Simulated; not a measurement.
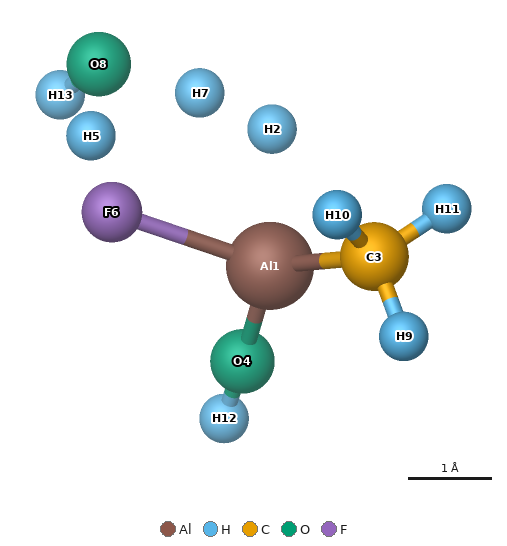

*The structure as given in the input (ball-and-stick view, seen at a tilt; atoms are numbered from 1 in the order of the input). Sticks mark near contacts.*

Bond lengths as drawn: Al–C 1.98 Å, Al–F 2.11 Å, Al–O 1.64 Å, C–H 1.09 Å and H–O 0.95 to 0.96 Å.

# Geometry relaxation of CH8AlFO2 (part 1 of 2)

System: CH8AlFO2.
Method: RKS BLYP/def2-SVP.

The input holds or restrains some coordinates. It belongs to a series of runs on one base structure; here: pulled along the bonds that form and break, towards end A. Figures and captions count atoms from 1; the log counts them from 0 in places.

## The input
```yaml
crystal:
  periodic: [false, false, false]
  atoms:
    - { symbol: Al, position_ang: [-0.5106, 0.087, -0.4951] }
    - { symbol: H, position_ang: [1.4826, -0.0979, -0.4172] }
    - { symbol: C, position_ang: [-1.4002, -1.6558, -0.776] }
    - { symbol: O, position_ang: [-0.6968, 1.5694, -1.1655] }
    - { symbol: H, position_ang: [0.8191, 0.6387, 1.7799] }
    - { symbol: F, position_ang: [-0.36, 0.5218, 1.566] }
    - { symbol: H, position_ang: [1.8698, 0.2314, 0.4258] }
    - { symbol: O, position_ang: [2.075, 0.7009, 1.5991] }
    - { symbol: H, position_ang: [-2.3761, -1.5808, -1.2596] }
    - { symbol: H, position_ang: [-1.5452, -2.1779, 0.17] }
    - { symbol: H, position_ang: [-0.7817, -2.3027, -1.3998] }
    - { symbol: H, position_ang: [-0.8463, 2.4326, -1.5206] }
    - { symbol: H, position_ang: [2.2703, 1.6333, 1.4929] }
basis:
  gaussian: { orbitals: def2-SVP }
hamiltonian:
  xc: blyp
relax:
  f_tol: 0.15
  max_steps: 25
  restrain:
    - { distance: [0, 5], at: 3.08, k: 30.0 }
    - { distance: [4, 7], at: 2.27, k: 30.0 }
    - { distance: [6, 1], at: 1.92, k: 30.0 }
    - { distance: [0, 1], at: 1.52, k: 30.0 }
    - { distance: [4, 5], at: 0.88, k: 30.0 }
    - { distance: [6, 7], at: 0.97, k: 30.0 }
```

Machine: 2 threads of Intel Xeon (Sapphire Rapids), 16 GiB of memory available, shared host.

Command:
```bash
dft run input.yaml --threads 2 --pin off --max-ram 3072MiB --backend cpu --events-out ev --progress --plain --runs-dir out
```

## The program's output
```
The last accepted step is kept in [file] (removed where the run ends without a failure and the disk answers)
Engine: dft, x86_64-unknown-linux-gnu
Functional definition: BLYP
  parameter beta = 0.0042
  parameter a = 0.04918
  parameter b = 0.132
  parameter c = 0.2533
  parameter d = 0.349
  exchange = b88_x(beta = beta)
  correlation = lyp_c(a = a, b = b, c = c, d = d)
1249 factors; their error is unknown
mean field evaluation 1: about -14546.7730 eV, gradient 1.0e2 eV
mean field evaluation 2: about -14478.3259 eV, gradient 2.0e2 eV
mean field evaluation 4: about -14566.3592 eV, gradient 1.6e1 eV
mean field evaluation 8: about -14566.9023 eV, gradient 3.7e-1 eV
mean field evaluation 16: about -14566.8498 eV, gradient 1.6e-3 eV
mean field -14566.84979688 eV, -535.3218562699 hartree, gradient 1.9e-5 eV, S^2 0.000000; 0 other end points of the search recorded, 0 dependent functions left out
the calculation of the forces begins
reference -14566.85016162 eV, -535.3218696738 hartree; 26, 26 occupied and 88, 88 virtual orbitals, 1249 factors
relax step   1: F+E_penalty+E_count = -14566.84979688 eV  Δ(F+E_penalty+E_count) = +0.000e0 eV  max|allowed force component| = 2.497e0 eV/Å  E_restraint = 48.70212478 eV  max|allowed force component, restraints' pulls added| = 3.806e1 eV/Å  Δτ_max = 0.0000 Å  (30 SCF iters, accepted)
  distance Al 0 - F 5 = 2.1118 Å
  distance H 4 - O 7 = 1.2704 Å
  distance H 6 - H 1 = 0.9844 Å
  distance Al 0 - H 1 = 2.0033 Å
  distance H 4 - F 5 = 1.2040 Å
  distance H 6 - O 7 = 1.2803 Å
these checks for a lower state are left out or cut short: starts, cluster_reference, orbital_swaps, neighbouring_geometries, increment
1249 factors; their error is unknown
mean field -14566.79658431 eV, -535.3199007440 hartree, gradient 9.3e-6 eV, S^2 0.000000; 0 other end points of the search recorded, 0 dependent functions left out
[... from here on the field's lines of each further geometry are left out, up to the last ...]
relax step   2: F+E_penalty+E_count = -14566.79658431 eV  Δ(F+E_penalty+E_count) = +5.321e-2 eV  max|allowed force component| = 1.883e0 eV/Å  E_restraint = 22.72882260 eV  max|allowed force component, restraints' pulls added| = 2.709e1 eV/Å  Δτ_max = 0.1949 Å  (35 SCF iters, accepted)
relax step   3: F+E_penalty+E_count = -14566.37018691 eV  Δ(F+E_penalty+E_count) = +4.264e-1 eV  max|allowed force component| = 6.366e0 eV/Å  E_restraint = 4.94268065 eV  max|allowed force component, restraints' pulls added| = 1.138e1 eV/Å  Δτ_max = 0.1947 Å  (34 SCF iters, accepted)
relax step   4: F+E_penalty+E_count = -14566.19300727 eV  Δ(F+E_penalty+E_count) = +1.772e-1 eV  max|allowed force component| = 2.690e0 eV/Å  E_restraint = 0.30953135 eV  max|allowed force component, restraints' pulls added| = 3.482e0 eV/Å  Δτ_max = 0.1947 Å  (29 SCF iters, accepted)
relax step   5: F+E_penalty+E_count = -14566.42036466 eV  Δ(F+E_penalty+E_count) = -2.274e-1 eV  max|allowed force component| = 1.627e0 eV/Å  E_restraint = 0.07141021 eV  max|allowed force component, restraints' pulls added| = 1.646e0 eV/Å  Δτ_max = 0.1948 Å  (28 SCF iters, accepted)
relax step   6: F+E_penalty+E_count = -14566.50317747 eV  Δ(F+E_penalty+E_count) = -8.281e-2 eV  max|allowed force component| = 1.409e0 eV/Å  E_restraint = 0.05154620 eV  max|allowed force component, restraints' pulls added| = 5.949e-1 eV/Å  Δτ_max = 0.2000 Å  (28 SCF iters, accepted)
relax step   7: F+E_penalty+E_count = -14566.51241447 eV  Δ(F+E_penalty+E_count) = -9.237e-3 eV  max|allowed force component| = 1.843e0 eV/Å  E_restraint = 0.03835512 eV  max|allowed force component, restraints' pulls added| = 3.273e-1 eV/Å  Δτ_max = 0.2000 Å  (28 SCF iters, accepted)
relax step   8: F+E_penalty+E_count = -14566.53240852 eV  Δ(F+E_penalty+E_count) = -1.999e-2 eV  max|allowed force component| = 1.370e0 eV/Å  E_restraint = 0.04908031 eV  max|allowed force component, restraints' pulls added| = 4.921e-1 eV/Å  Δτ_max = 0.1616 Å  (28 SCF iters, accepted)
relax step   9: F+E_penalty+E_count = -14566.54817047 eV  Δ(F+E_penalty+E_count) = -1.576e-2 eV  max|allowed force component| = 1.759e0 eV/Å  E_restraint = 0.04200952 eV  max|allowed force component, restraints' pulls added| = 3.880e-1 eV/Å  Δτ_max = 0.1999 Å  (28 SCF iters, accepted)
relax step  10: F+E_penalty+E_count = -14566.60944371 eV  Δ(F+E_penalty+E_count) = -6.127e-2 eV  max|allowed force component| = 1.805e0 eV/Å  E_restraint = 0.04284435 eV  max|allowed force component, restraints' pulls added| = 4.588e-1 eV/Å  Δτ_max = 0.1531 Å  (28 SCF iters, accepted)
relax step  11: F+E_penalty+E_count = -14566.63240976 eV  Δ(F+E_penalty+E_count) = -2.297e-2 eV  max|allowed force component| = 1.476e0 eV/Å  E_restraint = 0.04812172 eV  max|allowed force component, restraints' pulls added| = 6.279e-1 eV/Å  Δτ_max = 0.0846 Å  (30 SCF iters, accepted)
relax step  12: F+E_penalty+E_count = -14566.63326739 eV  Δ(F+E_penalty+E_count) = -8.576e-4 eV  max|allowed force component| = 1.532e0 eV/Å  E_restraint = 0.05367919 eV  max|allowed force component, restraints' pulls added| = 1.026e0 eV/Å  Δτ_max = 0.1121 Å  (30 SCF iters, rejected (line search))
relax step  13: F+E_penalty+E_count = -14566.64928011 eV  Δ(F+E_penalty+E_count) = -1.687e-2 eV  max|allowed force component| = 1.493e0 eV/Å  E_restraint = 0.04798552 eV  max|allowed force component, restraints' pulls added| = 6.834e-1 eV/Å  Δτ_max = 0.0556 Å  (29 SCF iters, accepted)
relax step  14: F+E_penalty+E_count = -14566.67048898 eV  Δ(F+E_penalty+E_count) = -2.121e-2 eV  max|allowed force component| = 1.610e0 eV/Å  E_restraint = 0.04422251 eV  max|allowed force component, restraints' pulls added| = 5.428e-1 eV/Å  Δτ_max = 0.0897 Å  (28 SCF iters, accepted)
relax step  15: F+E_penalty+E_count = -14566.69474969 eV  Δ(F+E_penalty+E_count) = -2.426e-2 eV  max|allowed force component| = 1.624e0 eV/Å  E_restraint = 0.04741629 eV  max|allowed force component, restraints' pulls added| = 5.177e-1 eV/Å  Δτ_max = 0.1427 Å  (30 SCF iters, accepted)
relax step  16: F+E_penalty+E_count = -14566.69786448 eV  Δ(F+E_penalty+E_count) = -3.115e-3 eV  max|allowed force component| = 1.622e0 eV/Å  E_restraint = 0.04640311 eV  max|allowed force component, restraints' pulls added| = 4.925e-1 eV/Å  Δτ_max = 0.0302 Å  (30 SCF iters, accepted)
relax step  17: F+E_penalty+E_count = -14566.71923656 eV  Δ(F+E_penalty+E_count) = -2.137e-2 eV  max|allowed force component| = 1.325e0 eV/Å  E_restraint = 0.05055339 eV  max|allowed force component, restraints' pulls added| = 6.102e-1 eV/Å  Δτ_max = 0.1934 Å  (29 SCF iters, accepted)
relax step  18: F+E_penalty+E_count = -14566.74400735 eV  Δ(F+E_penalty+E_count) = -2.477e-2 eV  max|allowed force component| = 8.231e-1 eV/Å  E_restraint = 0.07119199 eV  max|allowed force component, restraints' pulls added| = 1.057e0 eV/Å  Δτ_max = 0.1950 Å  (29 SCF iters, accepted)
relax step  19: F+E_penalty+E_count = -14566.75940593 eV  Δ(F+E_penalty+E_count) = -1.540e-2 eV  max|allowed force component| = 1.022e0 eV/Å  E_restraint = 0.05939800 eV  max|allowed force component, restraints' pulls added| = 7.398e-1 eV/Å  Δτ_max = 0.1947 Å  (28 SCF iters, accepted)
relax step  20: F+E_penalty+E_count = -14566.77582742 eV  Δ(F+E_penalty+E_count) = -1.642e-2 eV  max|allowed force component| = 1.044e0 eV/Å  E_restraint = 0.05894783 eV  max|allowed force component, restraints' pulls added| = 7.240e-1 eV/Å  Δτ_max = 0.1982 Å  (28 SCF iters, accepted)
relax step  21: F+E_penalty+E_count = -14566.79500908 eV  Δ(F+E_penalty+E_count) = -1.918e-2 eV  max|allowed force component| = 9.363e-1 eV/Å  E_restraint = 0.06020520 eV  max|allowed force component, restraints' pulls added| = 7.499e-1 eV/Å  Δτ_max = 0.1772 Å  (30 SCF iters, accepted)
relax step  22: F+E_penalty+E_count = -14566.78557182 eV  Δ(F+E_penalty+E_count) = +9.437e-3 eV  max|allowed force component| = 1.012e0 eV/Å  E_restraint = 0.06482105 eV  max|allowed force component, restraints' pulls added| = 1.351e0 eV/Å  Δτ_max = 0.1357 Å  (30 SCF iters, rejected (line search))
relax step  23: F+E_penalty+E_count = -14566.80795803 eV  Δ(F+E_penalty+E_count) = -1.295e-2 eV  max|allowed force component| = 1.281e0 eV/Å  E_restraint = 0.04762562 eV  max|allowed force component, restraints' pulls added| = 2.294e-1 eV/Å  Δτ_max = 0.0679 Å  (30 SCF iters, accepted)
the calculation of the forces begins
reference -14566.80817646 eV, -535.3203267478 hartree; 26, 26 occupied and 88, 88 virtual orbitals, 1249 factors
relax step  24: F+E_penalty+E_count = -14566.80782185 eV  Δ(F+E_penalty+E_count) = +1.362e-4 eV  max|allowed force component| = 1.418e0 eV/Å  E_restraint = 0.04426546 eV  max|allowed force component, restraints' pulls added| = 5.178e-2 eV/Å  Δτ_max = 0.0788 Å  (28 SCF iters, accepted)
  distance Al 0 - F 5 = 3.0701 Å
  distance H 4 - O 7 = 2.2540 Å
  distance H 6 - H 1 = 1.9259 Å
  distance Al 0 - H 1 = 1.5448 Å
  distance H 4 - F 5 = 0.9233 Å
  distance H 6 - O 7 = 0.9782 Å
1249 factors; their error is unknown
mean field evaluation 192: about -14566.8574 eV, gradient 3.5e-1 eV
```

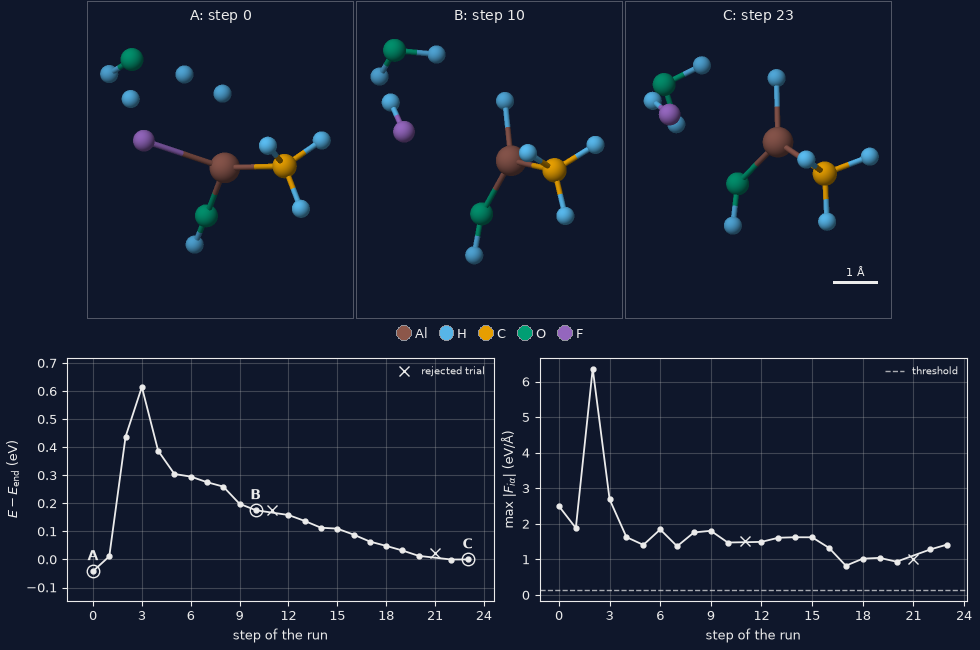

*Frames of the restrained relaxation (ball-and-stick view, seen at a tilt) above the curves, on which the letters mark them (the first geometry is step 0 here and step 1 in the log).*

Time and hardware: the BLYP/def2-SVP relaxation behind this (13 atoms in its input) took 39 s of wall time on 2 threads of Intel Xeon Platinum 8488C (Sapphire Rapids). The machine was shared with other jobs. The program was a development build.
